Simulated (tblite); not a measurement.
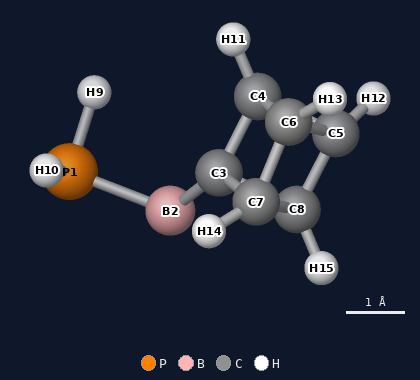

*The input geometry (ball-and-stick view, seen at a tilt; atoms are numbered from 1 in the order of the input).*

Bond lengths as drawn: B–C 1.58 Å, B–P 1.94 Å, C–C 1.50 to 1.52 Å, C–H 1.11 Å and H–P 1.46 Å.

Run report: C6H7BP, geometry relaxation

C6H7BP, multiplicity 2, computed with GFN2-xTB geometry optimisation, gas phase (tblite 0.8.0).

It belongs to a series of runs on one base structure; here: H removed from B.

## The program's output
```
step      E/eV     max force
  0    -539.41658    4.269
  1    -540.25983    2.114
  2    -540.84484    1.802
  3    -541.11401    0.948
  4    -541.27396    1.014
  5    -541.59042    1.425
  6    -541.81713    1.351
  7    -541.99884    1.025
  8    -542.11170    0.702
  9    -542.20448    0.677
 10    -542.25784    0.582
 11    -542.28573    0.544
 12    -542.30274    0.484
 13    -542.32443    0.417
 14    -542.34741    0.420
 15    -542.36776    0.337
 16    -542.38351    0.312
 17    -542.39663    0.311
 18    -542.41024    0.292
 19    -542.42524    0.345
 20    -542.43964    0.291
 21    -542.45207    0.264
 22    -542.46191    0.280
 23    -542.46905    0.289
 24    -542.47499    0.235
 25    -542.48058    0.182
 26    -542.48511    0.185
 27    -542.48884    0.175
 28    -542.49194    0.128
 29    -542.49495    0.168
 30    -542.49792    0.140
 31    -542.50109    0.172
 32    -542.50424    0.156
 33    -542.50840    0.184
 34    -542.51514    0.223
 35    -542.52582    0.282
 36    -542.53714    0.270
 37    -542.54495    0.192
 38    -542.55092    0.220
 39    -542.55476    0.371
 40    -542.56242    0.216
 41    -542.57025    0.253
 42    -542.57835    0.171
 43    -542.58406    0.179
 44    -542.59060    0.130
 45    -542.59154    0.230
 46    -542.59420    0.105
 47    -542.59491    0.098
 48    -542.59733    0.133
 49    -542.59844    0.125
 50    -542.60063    0.081
 51    -542.60140    0.058
 52    -542.60176    0.043
 53    -542.60200    0.047
 54    -542.60234    0.037
 55    -542.60268    0.033
 56    -542.60284    0.030
 57    -542.60295    0.042
 58    -542.60308    0.037
 59    -542.60328    0.045
 60    -542.60365    0.045
 61    -542.60405    0.057
 62    -542.60451    0.061
 63    -542.60505    0.056
 64    -542.60572    0.061
 65    -542.60651    0.069
 66    -542.60731    0.081
 67    -542.60803    0.075
 68    -542.60875    0.058
 69    -542.60958    0.059
 70    -542.61039    0.056
 71    -542.61088    0.042
 72    -542.61104    0.026
 73    -542.61111    0.020
 74    -542.61117    0.018
 75    -542.61121    0.017
 76    -542.61125    0.012
 77    -542.61128    0.015
 78    -542.61131    0.015
 79    -542.61134    0.015
 80    -542.61137    0.015
 81    -542.61138    0.011
 82    -542.61139    0.009
```

## Trajectory as extended XYZ (Å, eV, eV/Å), 15 of the 83 frames kept, from step=0 to step=82
```
15
Properties=species:S:1:pos:R:3:forces:R:3 step=0 energy=-539.41658
P     3.3453   -0.1512   -0.1857   -0.3460   0.4150   0.5570
B     1.6061   -0.9238   -0.5573   -0.5220   2.1220   0.1430
C     0.2965   -0.1438   -0.1567    3.1610  -2.7560  -0.7970
C    -0.3232    0.1832    1.1740   -0.6010   3.4050   0.7800
C    -1.5570   -0.6434    0.8567    1.5570  -1.0030   1.9800
C    -1.4864    0.8091    0.4241   -3.0100  -0.6820   0.4530
C    -0.9250    0.3530   -0.9151    1.7300   1.4060  -0.1180
C    -0.8608   -1.0800   -0.4207   -2.6730  -0.1990  -2.6360
H     3.0038    0.2035    1.1842    0.1920  -0.0030  -0.8970
H     2.9745    1.1435   -0.7382    0.0880  -0.8400   0.4890
H    -0.0463    0.9538    1.9197    0.4830  -1.6530   0.1970
H    -1.7833   -1.2024    1.7843   -1.0650   0.2460  -1.2320
H    -2.4835    1.2243    0.6964    1.4730   0.9240  -0.3550
H    -0.4951    0.9414   -1.7507   -1.5680  -0.6490   0.0970
H    -1.2701   -1.6593   -1.2793    1.1010  -0.7330   1.3390
15
Properties=species:S:1:pos:R:3:forces:R:3 step=6 energy=-541.81713
P     3.4058   -0.1768   -0.1352   -0.2970   0.1250   0.2520
B     1.6828   -0.6434   -0.6679   -0.8510   0.4290   0.0510
C     0.3153   -0.2437   -0.1550    0.8250   0.4790  -0.9570
C    -0.3277    0.3216    1.1569   -0.4510  -0.6910   0.6980
C    -1.4697   -0.6579    0.9091   -0.7860   0.1080   0.1140
C    -1.5788    0.7754    0.4362    0.2730   0.4780   0.2230
C    -0.8985    0.3884   -0.8948   -0.2270  -0.5990  -0.0780
C    -0.9522   -1.0494   -0.5031    0.0470  -0.1810   0.3830
H     3.0326    0.2736    1.1400    0.2260  -0.0100   0.0840
H     2.9919    1.0505   -0.6593    0.3750   0.1240  -0.1170
H     0.1046    0.7348    2.0913   -0.3290  -0.6930  -0.8250
H    -2.0284   -1.2476    1.6478    0.1560   0.5110  -0.5890
H    -2.3741    1.5127    0.6617    0.9980  -0.5040  -0.1610
H    -0.7873    0.9012   -1.8405   -0.3870  -0.2460   0.1260
H    -1.1205   -1.9314   -1.1515    0.4290   0.6690   0.7970
15
Properties=species:S:1:pos:R:3:forces:R:3 step=12 energy=-542.30274
P     3.3601   -0.1831   -0.1015    0.0500   0.1140  -0.0300
B     1.6537   -0.4655   -0.7334   -0.1240  -0.0860   0.0010
C     0.2990   -0.1977   -0.1983    0.0560  -0.0950  -0.1430
C    -0.3375    0.2383    1.1560   -0.0700  -0.0630   0.1760
C    -1.5275   -0.6408    0.8941   -0.1170   0.0020   0.0240
C    -1.5324    0.7916    0.4358   -0.0060   0.1360   0.1090
C    -0.9460    0.3608   -0.9064   -0.0860  -0.1210  -0.0880
C    -0.9550   -1.0467   -0.4602    0.0120  -0.1560  -0.0580
H     3.0848    0.3142    1.1788   -0.0010  -0.0070   0.0870
H     3.1156    1.0712   -0.6551    0.4410   0.1970  -0.0360
H     0.1255    0.5190    2.0815    0.0070   0.0620   0.0900
H    -2.1729   -1.2000    1.5421   -0.0350   0.1120   0.1600
H    -2.1833    1.6128    0.6498   -0.0740   0.0920   0.1930
H    -1.0083    0.8147   -1.8721    0.0250  -0.0090  -0.2280
H    -0.9801   -1.9809   -0.9753   -0.0790  -0.1760  -0.2570
15
Properties=species:S:1:pos:R:3:forces:R:3 step=18 energy=-542.41024
P     3.3468   -0.1225   -0.1009    0.0230  -0.2550  -0.1190
B     1.6424   -0.4298   -0.7500    0.0050   0.2810   0.0530
C     0.2686   -0.2431   -0.2183   -0.0420  -0.1570   0.1310
C    -0.3560    0.2000    1.1566    0.2100   0.0300  -0.2010
C    -1.5686   -0.6387    0.8928    0.0470  -0.1040   0.0230
C    -1.5311    0.7948    0.4364   -0.0620  -0.0640  -0.0260
C    -0.9838    0.3255   -0.9227    0.0640   0.1380   0.0220
C    -1.0040   -1.0800   -0.4661    0.0990  -0.0040  -0.0290
H     3.1001    0.3258    1.1988   -0.0440   0.2060  -0.0120
H     3.3684    1.1494   -0.6578    0.1200   0.0060   0.0950
H     0.1112    0.4814    2.0865   -0.0440  -0.0190  -0.1120
H    -2.2199   -1.1300    1.5843   -0.1080  -0.1040   0.0680
H    -2.1387    1.6329    0.7232   -0.0430  -0.0240  -0.1090
H    -1.0412    0.7506   -1.9120    0.0250  -0.0340   0.1220
H    -0.9987   -2.0082   -1.0152   -0.2500   0.1040   0.0960
15
Properties=species:S:1:pos:R:3:forces:R:3 step=23 energy=-542.46905
P     3.3538   -0.1260   -0.1081   -0.1670   0.1700   0.1640
B     1.6443   -0.3082   -0.7566    0.0040  -0.0250  -0.0680
C     0.2573   -0.2923   -0.2206   -0.0400   0.1350  -0.0050
C    -0.3551    0.1739    1.1390   -0.0940  -0.0330   0.1410
C    -1.5855   -0.6525    0.9040    0.0260   0.0120  -0.0480
C    -1.5356    0.7805    0.4388    0.0310  -0.0420  -0.0220
C    -0.9942    0.3083   -0.9164   -0.0020  -0.0590   0.0150
C    -1.0234   -1.1000   -0.4591   -0.0780   0.0420  -0.0150
H     3.1019    0.3950    1.1706    0.0720  -0.0210  -0.0060
H     3.5631    1.1540   -0.6157    0.1040  -0.1360  -0.0990
H     0.1087    0.4571    2.0619    0.1180   0.0300   0.1100
H    -2.2576   -1.1195    1.6037    0.1130  -0.0490  -0.0920
H    -2.1270    1.6324    0.7210   -0.0160  -0.0460  -0.0730
H    -1.0518    0.7174   -1.9066   -0.0070   0.0690  -0.0350
H    -1.1033   -2.0122   -1.0202   -0.0620  -0.0460   0.0330
15
Properties=species:S:1:pos:R:3:forces:R:3 step=29 energy=-542.49495
P     3.3111   -0.1020   -0.0806   -0.0230  -0.1410   0.0890
B     1.6287   -0.2516   -0.7729    0.0370  -0.0220   0.0500
C     0.2445   -0.2926   -0.2257    0.0110   0.0140  -0.0550
C    -0.3552    0.1663    1.1476   -0.0510  -0.0380  -0.0220
C    -1.5855   -0.6590    0.9017    0.0100  -0.0110   0.0490
C    -1.5372    0.7716    0.4411    0.0170   0.0700   0.0680
C    -1.0055    0.3059   -0.9149   -0.0180  -0.0200  -0.0090
C    -1.0408   -1.1018   -0.4633    0.0710  -0.0320   0.0480
H     3.1204    0.4482    1.1897   -0.0040   0.0860  -0.0340
H     3.6919    1.1056   -0.6367    0.0520   0.0040  -0.0700
H     0.1321    0.4420    2.0693   -0.0700  -0.0230  -0.1150
H    -2.2511   -1.1476    1.5866    0.0070  -0.0280   0.0450
H    -2.1340    1.6228    0.6959   -0.0970   0.0690   0.0820
H    -1.0632    0.7235   -1.9004   -0.0170   0.0750  -0.0700
H    -1.1606   -2.0233   -1.0018    0.0750  -0.0040  -0.0560
15
Properties=species:S:1:pos:R:3:forces:R:3 step=35 energy=-542.52582
P     3.2923   -0.1436    0.0073    0.1190   0.0880  -0.2400
B     1.6386   -0.2477   -0.7447   -0.1640  -0.0330   0.0520
C     0.2316   -0.2538   -0.2445   -0.0260  -0.0130   0.0580
C    -0.3734    0.1737    1.1322    0.1090   0.1470   0.0140
C    -1.5816   -0.6737    0.9008   -0.0520  -0.0170  -0.1140
C    -1.5742    0.7713    0.4538   -0.0470  -0.1210  -0.0310
C    -1.0340    0.3222   -0.9165   -0.0300   0.1590   0.0200
C    -1.0396   -1.0925   -0.4726    0.0610   0.0480  -0.1780
H     3.1271    0.5858    1.1795   -0.0450   0.1290   0.0450
H     3.7966    0.9518   -0.7053    0.0030  -0.2330   0.1380
H     0.1322    0.4456    2.0360    0.0110   0.0600   0.1740
H    -2.1970   -1.2109    1.5980   -0.0470   0.0730  -0.0020
H    -2.2074    1.6043    0.7228    0.1550  -0.1910  -0.0030
H    -1.0759    0.7873   -1.8888   -0.1010  -0.1470   0.0840
H    -1.1396   -2.0120   -1.0225    0.0550   0.0520  -0.0180
15
Properties=species:S:1:pos:R:3:forces:R:3 step=41 energy=-542.57025
P     3.2605   -0.1590    0.0933   -0.0130   0.1720   0.0870
B     1.6309   -0.2114   -0.7090    0.0920   0.0050  -0.1490
C     0.2119   -0.1986   -0.2560    0.0720   0.0600   0.0230
C    -0.3894    0.1866    1.1316   -0.0150  -0.0800   0.0350
C    -1.5750   -0.7012    0.8830    0.0410   0.0040   0.0710
C    -1.6134    0.7464    0.4705    0.0030   0.0170  -0.0150
C    -1.0725    0.3544   -0.9115    0.1010  -0.0960   0.0150
C    -1.0279   -1.0719   -0.5052   -0.0280   0.0050   0.1080
H     3.1359    0.7987    1.1180    0.0410  -0.1070  -0.2260
H     3.9934    0.6924   -0.7414   -0.1030  -0.1110   0.1100
H     0.1185    0.4439    2.0433   -0.0810   0.0400   0.0290
H    -2.1717   -1.2490    1.5886   -0.0390  -0.0080  -0.0640
H    -2.2505    1.5536    0.7716   -0.0870   0.0290   0.0290
H    -1.1656    0.8133   -1.8790   -0.0120  -0.0130   0.0040
H    -1.0894   -1.9902   -1.0621    0.0260   0.0820  -0.0550
15
Properties=species:S:1:pos:R:3:forces:R:3 step=47 energy=-542.59491
P     3.2349   -0.1746    0.1710   -0.0480  -0.0080  -0.0480
B     1.6406   -0.2025   -0.7128   -0.0240  -0.0020  -0.0070
C     0.2233   -0.1422   -0.2483   -0.0130   0.0050   0.0080
C    -0.3972    0.2011    1.1468   -0.0290  -0.0060   0.0050
C    -1.5521   -0.7200    0.8814   -0.0230  -0.0050   0.0050
C    -1.6364    0.7308    0.4872   -0.0130   0.0210   0.0260
C    -1.0747    0.3760   -0.8960   -0.0210   0.0110   0.0120
C    -0.9949   -1.0512   -0.5104    0.0060   0.0100   0.0120
H     3.1373    0.9395    1.0003    0.0100   0.0060  -0.0420
H     4.0641    0.4667   -0.7419    0.0390   0.0030   0.0200
H     0.0802    0.4812    2.0691   -0.0220  -0.0280  -0.0110
H    -2.1554   -1.2916    1.5607    0.0080  -0.0350   0.0040
H    -2.3158    1.5002    0.7996   -0.0150   0.0310   0.0060
H    -1.2171    0.8339   -1.8573    0.0910   0.0220  -0.0280
H    -1.0411   -1.9393   -1.1138    0.0530  -0.0250   0.0380
15
Properties=species:S:1:pos:R:3:forces:R:3 step=53 energy=-542.60200
P     3.2119   -0.1750    0.1847   -0.0030   0.0200   0.0380
B     1.6284   -0.1893   -0.7187    0.0070   0.0250   0.0200
C     0.2179   -0.1127   -0.2372    0.0100  -0.0250   0.0140
C    -0.4137    0.2076    1.1577   -0.0220   0.0030  -0.0090
C    -1.5540   -0.7280    0.8786   -0.0100   0.0050  -0.0120
C    -1.6586    0.7260    0.4968    0.0210  -0.0050   0.0070
C    -1.0815    0.3901   -0.8876   -0.0150   0.0090   0.0020
C    -0.9860   -1.0384   -0.5120    0.0370  -0.0070   0.0020
H     3.1442    1.0035    0.9221    0.0070  -0.0260  -0.0230
H     4.1128    0.3569   -0.7299    0.0030   0.0020  -0.0470
H     0.0574    0.4821    2.0845   -0.0250  -0.0120   0.0000
H    -2.1431   -1.3269    1.5469   -0.0130   0.0110   0.0140
H    -2.3475    1.4871    0.8126    0.0010  -0.0100  -0.0090
H    -1.1978    0.8538   -1.8499    0.0060   0.0280  -0.0010
H    -0.9951   -1.9290   -1.1128   -0.0050  -0.0170   0.0030
15
Properties=species:S:1:pos:R:3:forces:R:3 step=59 energy=-542.60328
P     3.2130   -0.1758    0.1945    0.0220  -0.0090  -0.0260
B     1.6296   -0.1783   -0.7096   -0.0060  -0.0170   0.0010
C     0.2192   -0.1059   -0.2302   -0.0200   0.0090   0.0180
C    -0.4216    0.2075    1.1616   -0.0090   0.0040   0.0180
C    -1.5568   -0.7319    0.8746    0.0000   0.0000   0.0060
C    -1.6647    0.7227    0.4977   -0.0020   0.0040  -0.0170
C    -1.0807    0.3943   -0.8854    0.0190  -0.0100   0.0080
C    -0.9779   -1.0359   -0.5138   -0.0200   0.0010   0.0110
H     3.1512    1.0234    0.8901    0.0240   0.0320   0.0210
H     4.1182    0.3193   -0.7399   -0.0010   0.0000  -0.0110
H     0.0396    0.4792    2.0933    0.0010  -0.0010   0.0200
H    -2.1450   -1.3305    1.5451   -0.0030   0.0040  -0.0230
H    -2.3583    1.4798    0.8130    0.0020  -0.0110  -0.0110
H    -1.1916    0.8685   -1.8436    0.0020  -0.0050   0.0010
H    -0.9785   -1.9284   -1.1117   -0.0080  -0.0010  -0.0160
15
Properties=species:S:1:pos:R:3:forces:R:3 step=64 energy=-542.60572
P     3.2339   -0.1633    0.1720   -0.0150   0.0150   0.0110
B     1.6297   -0.1839   -0.6909    0.0110  -0.0030   0.0470
C     0.2195   -0.1180   -0.2092    0.0300  -0.0170   0.0170
C    -0.4362    0.1987    1.1769   -0.0120   0.0150  -0.0090
C    -1.5722   -0.7323    0.8723   -0.0310   0.0080  -0.0130
C    -1.6654    0.7223    0.4939   -0.0300   0.0040  -0.0060
C    -1.0673    0.3915   -0.8805    0.0090  -0.0020  -0.0100
C    -0.9820   -1.0402   -0.5106    0.0420  -0.0060   0.0100
H     3.2005    1.0294    0.8886    0.0120  -0.0240  -0.0350
H     4.1115    0.3368   -0.7845    0.0040   0.0130  -0.0130
H     0.0036    0.4651    2.1213    0.0280  -0.0010  -0.0270
H    -2.1746   -1.3178    1.5397   -0.0280  -0.0500  -0.0200
H    -2.3679    1.4763    0.7914   -0.0070   0.0420   0.0330
H    -1.1565    0.8774   -1.8357   -0.0090  -0.0380   0.0040
H    -0.9811   -1.9341   -1.1091   -0.0040   0.0420   0.0100
15
Properties=species:S:1:pos:R:3:forces:R:3 step=70 energy=-542.61039
P     3.2753   -0.1454    0.1488    0.0320   0.0080   0.0130
B     1.6352   -0.1862   -0.6260   -0.0140   0.0030   0.0070
C     0.2231   -0.1234   -0.1556   -0.0280   0.0030   0.0310
C    -0.4801    0.1878    1.2089   -0.0150  -0.0020   0.0090
C    -1.6125   -0.7360    0.8616    0.0220   0.0050   0.0290
C    -1.6872    0.7215    0.4899    0.0440   0.0010   0.0340
C    -1.0410    0.3939   -0.8643   -0.0410   0.0140   0.0020
C    -0.9702   -1.0389   -0.4988   -0.0350   0.0140   0.0010
H     3.2975    1.0689    0.8251    0.0060   0.0050   0.0010
H     4.1087    0.3168   -0.8678   -0.0100  -0.0070  -0.0020
H    -0.0608    0.4410    2.1664   -0.0150   0.0180  -0.0200
H    -2.2425   -1.3272    1.4999    0.0150  -0.0110  -0.0270
H    -2.3897    1.4836    0.7758    0.0390  -0.0320  -0.0160
H    -1.1065    0.8752   -1.8217    0.0130   0.0140  -0.0440
H    -0.9536   -1.9236   -1.1067   -0.0120  -0.0320  -0.0180
15
Properties=species:S:1:pos:R:3:forces:R:3 step=76 energy=-542.61125
P     3.2840   -0.1423    0.1501   -0.0040   0.0100  -0.0040
B     1.6355   -0.1865   -0.6091    0.0040  -0.0030   0.0020
C     0.2216   -0.1234   -0.1453   -0.0010   0.0000  -0.0090
C    -0.4874    0.1858    1.2158    0.0000  -0.0070  -0.0040
C    -1.6166   -0.7380    0.8613   -0.0020  -0.0010  -0.0100
C    -1.6886    0.7204    0.4915   -0.0060  -0.0010  -0.0010
C    -1.0393    0.3962   -0.8619    0.0060  -0.0010   0.0060
C    -0.9714   -1.0371   -0.4984    0.0020  -0.0030  -0.0030
H     3.3168    1.0815    0.8085    0.0070   0.0060   0.0020
H     4.1056    0.3045   -0.8837   -0.0070  -0.0050   0.0050
H    -0.0747    0.4447    2.1740   -0.0010   0.0020  -0.0020
H    -2.2504   -1.3356    1.4894    0.0060   0.0050  -0.0020
H    -2.3930    1.4800    0.7732    0.0020   0.0100   0.0070
H    -1.0940    0.8791   -1.8209    0.0000  -0.0020   0.0110
H    -0.9526   -1.9212   -1.1088   -0.0060  -0.0090   0.0010
15
Properties=species:S:1:pos:R:3:forces:R:3 step=82 energy=-542.61139
P     3.2845   -0.1374    0.1507    0.0020   0.0090   0.0000
B     1.6360   -0.1859   -0.6059    0.0000  -0.0020   0.0040
C     0.2211   -0.1256   -0.1443   -0.0010  -0.0020  -0.0050
C    -0.4893    0.1833    1.2162    0.0030  -0.0030   0.0000
C    -1.6191   -0.7389    0.8595    0.0000  -0.0010   0.0020
C    -1.6893    0.7198    0.4913    0.0000   0.0000  -0.0020
C    -1.0384    0.3956   -0.8613    0.0020  -0.0010  -0.0030
C    -0.9723   -1.0384   -0.4992   -0.0030   0.0000   0.0020
H     3.3265    1.0882    0.8060   -0.0010   0.0000  -0.0030
H     4.1062    0.3014   -0.8862   -0.0040  -0.0030   0.0040
H    -0.0791    0.4440    2.1748    0.0060  -0.0060   0.0010
H    -2.2529   -1.3367    1.4866   -0.0030   0.0000   0.0050
H    -2.3903    1.4821    0.7748   -0.0020   0.0010  -0.0020
H    -1.0917    0.8802   -1.8191    0.0010   0.0010  -0.0030
H    -0.9562   -1.9237   -1.1084    0.0010   0.0080   0.0000
```

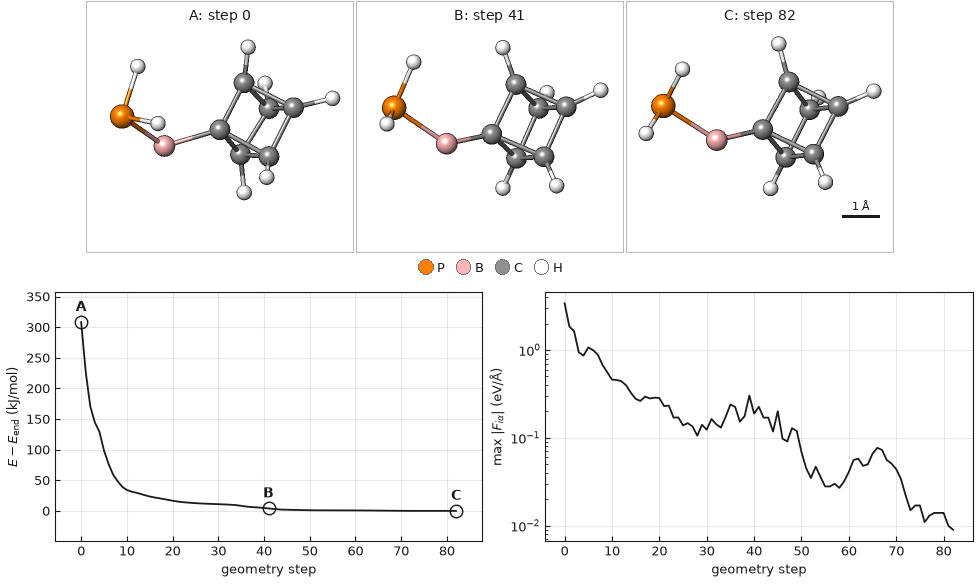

*Frames of the relaxation (ball-and-stick view, seen at a tilt) above the curves, on which the letters mark them (steps are counted from 0).*

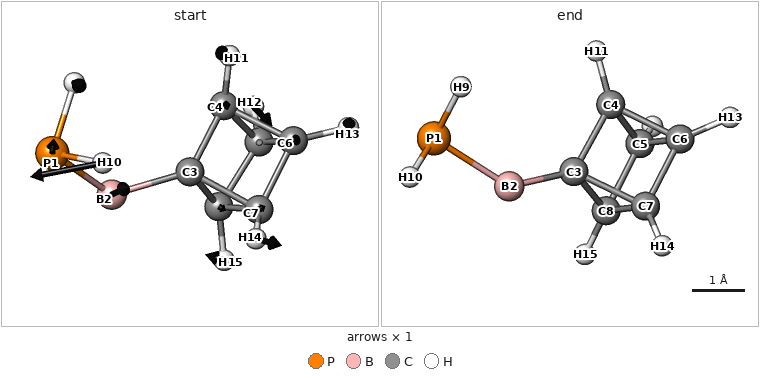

*Before (left) and after (right) the relaxation, at one scale (ball-and-stick view, seen at a tilt). The black arrows give the displacements, at true length.*

The atom that moves furthest after the best rigid fit is H10 (1.44 Å). By element the largest moves are H 1.44 Å, B 0.73 Å, P 0.33 Å, C 0.22 Å. Distances before and after: P1–B2 1.939 → 1.814 Å, B2–C3 1.576 → 1.490 Å, P1–H10 1.456 → 1.394 Å, C3–C4 1.504 → 1.566 Å. Among the angles that change: C7–C8–H15 103.0° → 131.3°, C6–C4–H11 103.7° → 130.5°, C5–C6–H13 104.2° → 130.8°. After 82 geometry steps the energy has fallen by 308.3 kJ/mol. Largest force component: 3.4 eV/Å at the start, 0.009 eV/Å at the end. (Atoms are counted from 1 in the order of the input.)

This output came from the following input.

## The input
```
{"job": {"kind": "relax", "xc": "GFN2-xTB", "basis": "xTB"}, "charge": 0, "multiplicity": 2}
P      3.345300    -0.151200    -0.185700
B      1.606100    -0.923800    -0.557300
C      0.296500    -0.143800    -0.156700
C     -0.323200     0.183200     1.174000
C     -1.557000    -0.643400     0.856700
C     -1.486400     0.809100     0.424100
C     -0.925000     0.353000    -0.915100
C     -0.860800    -1.080000    -0.420700
H      3.003800     0.203500     1.184200
H      2.974500     1.143500    -0.738200
H     -0.046300     0.953800     1.919700
H     -1.783300    -1.202400     1.784300
H     -2.483500     1.224300     0.696400
H     -0.495100     0.941400    -1.750700
H     -1.270100    -1.659300    -1.279300
```

The first line tells a small driver script what to run in tblite; the rest is the geometry in Å.

Launch command:
```bash
OMP_NUM_THREADS=1 python <driver script> task.json out
```

## Results in brief

```tsv
quantity	value
outcome	converged
total energy	−542.6114 eV
hardware	1 CPU thread, shared host
peak memory	0.18 GiB
```

Timing: the GFN2-xTB geometry optimisation behind this (15 atoms in its input) took 0.5 s of wall time on one thread of Arm Neoverse V2. The machine was shared with other jobs, which can slow a run.
